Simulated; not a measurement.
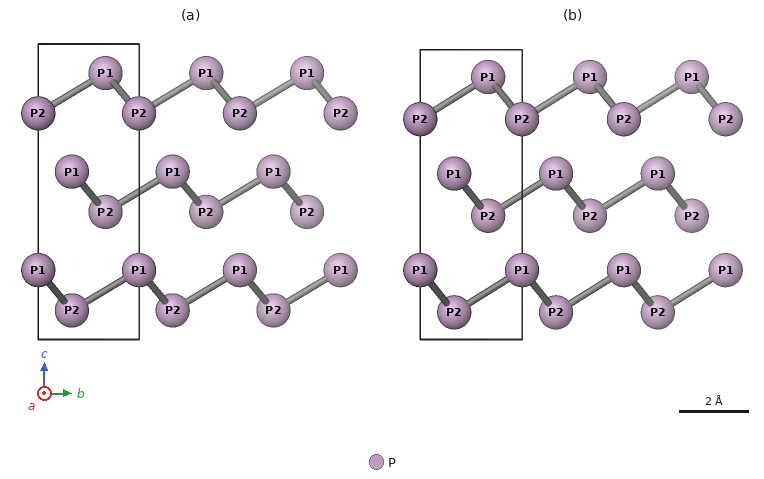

The structure of crystalline P (a generated structure, set up in R-3m) before (left) and after (right) a relaxation, at one scale.

Style: ball-and-stick. Shown: the conventional cell (3 times the calculation's cell), repeated 1 × 3 × 1 with one cell outlined, along the a axis. Lengths and directions refer to the drawn axes.

Theory: DFT PBE, scalar-relativistic, plane waves, PAW. Set-up: plane-wave cutoff 420 eV; k-point mesh 18 × 18 × 18; occupations gaussian; smearing width 0.1 eV; no spin polarisation; cell relaxed at fixed volume; force threshold 0.01 eV/Å; at most 30 steps.

Question: Summarise the run.

Answer: Over 4 accepted moves (5 points after the start) the energy falls by 4.0 meV per atom. Largest force component: 0.22 eV/Å at the start, 0.0044 eV/Å at the end. Pressure: 10.15 GPa at the start and 6.39 GPa at the end. The SCF was repeated once at an unchanged geometry on a basis and grid sized afresh for the cell, which shifted the energy by less than 0.05 meV per atom at most. The largest moves relative to the cell, 0.040 Å, are those of P1 and P2. P2 goes along −c. The drawn cell changes at constant volume: a = b 3.382 → 3.416 Å (+1.0 %), c 8.588 → 8.418 Å (−2.0 %). Some distances before and after: P1–P2 2.276 → 2.323 Å. The space group stays R-3m (No. 166).

Time and hardware: the PBE fixed-volume relaxation behind this (2 atoms in its input) needed 66 s (wall time) on one thread of Arm Neoverse V1, with a peak memory of 0.46 GiB. Command: `dft run input.yaml --threads 1 --pin off --max-ram 2560MiB --backend cpu --events-out ev --progress --plain --runs-dir out`. The host was shared, so the time is rough. The program was a development build.
